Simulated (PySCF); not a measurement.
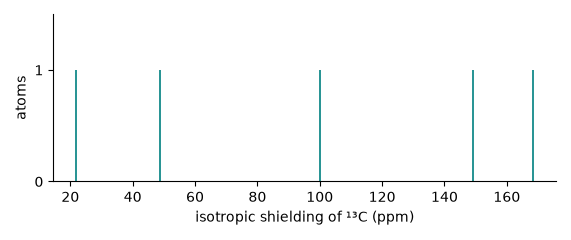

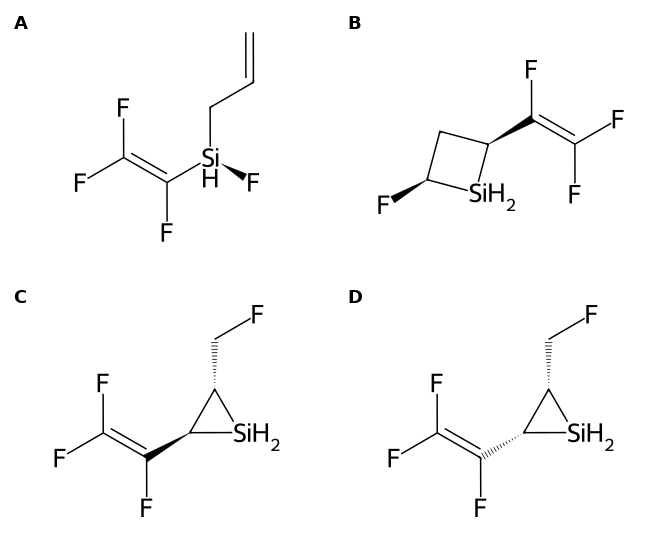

The sticks are computed shieldings of one of the molecules, for one fixed geometry (GFN2-xTB) with near-equal lines merged to their mean. Low shielding means a high chemical shift. Method: GIAO PBE0/pcSseg-1 NMR shielding, non-relativistic, gas phase (PySCF 2.14.0).

Which molecule gives this pattern?

B, `FC(F)=C(F)[C@@H]1C[C@H](F)[SiH2]1`. Its 5 C atoms give lines at 21.8, 48.7, 100.1, 149.2, 168.4 ppm.

The geometry is semi-empirical. Around Si such bond lengths and angles can be off by a tenth of an ångström or more and by several degrees, and values that hang on the shape move with them.

Cost: 4 timed runs behind this (PBE0/pcSseg-1 NMR shielding; inputs of 16 atoms) took 71 to 83 s of wall time each, on one thread of Arm Neoverse N1. The hosts were shared with other jobs, which can slow a run.
